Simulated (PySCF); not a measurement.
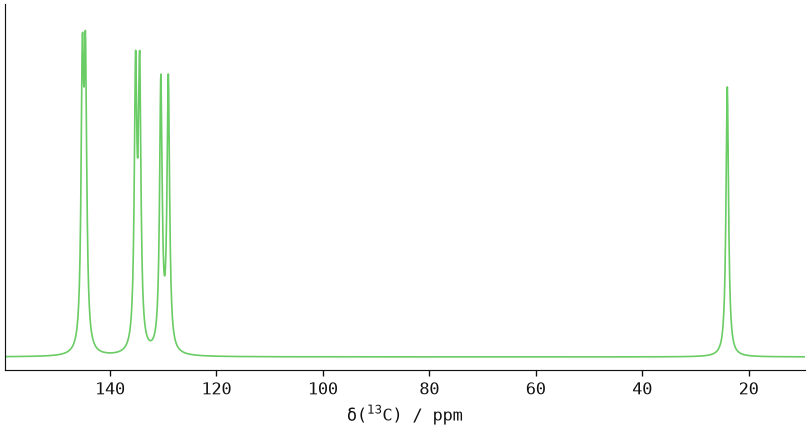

GIAO shifts, PBE0/pcSseg-1, PySCF 2.14.0, at a GFN2-xTB geometry (no frequency check), against TMS for ¹³C computed at the same level. Gas phase, fully decoupled, line heights follow the number of nuclei, widths are arbitrary (no quadrupolar broadening); values of one conformer, averaged over methyl-type rotors and exact or near symmetry.

### Which molecule was computed?
A. C₄H₅N, SMILES [H]/N=C\C#CC
B. C₇H₈Se, SMILES Cc1cccc([SeH])c1
C. C₅H₆F₃N₂⁺, SMILES C[n+]1cc[nH]c1C(F)(F)F
D. C₂H₅N, SMILES C=NC

Option B. Its ¹³C signals: 145.2 (1 C), 144.6 (1 C), 135.2 (1 C), 134.4 (1 C), 130.4 (1 C), 129.0 (1 C), 24.0 (1 C) ppm.

Note: the tight-binding geometry is rougher than a DFT one and adds to the error; relativity, spin-orbit coupling included, is left out, which matters for Se nuclei and their neighbours.

Timing: 4 timed runs behind this (PBE0/pcSseg-1 NMR shielding; inputs of 8 to 16 atoms) took 3.2 to 35 s of wall time each, on one thread of Arm Neoverse V1 or Arm Neoverse V2. The hosts were shared with other jobs.
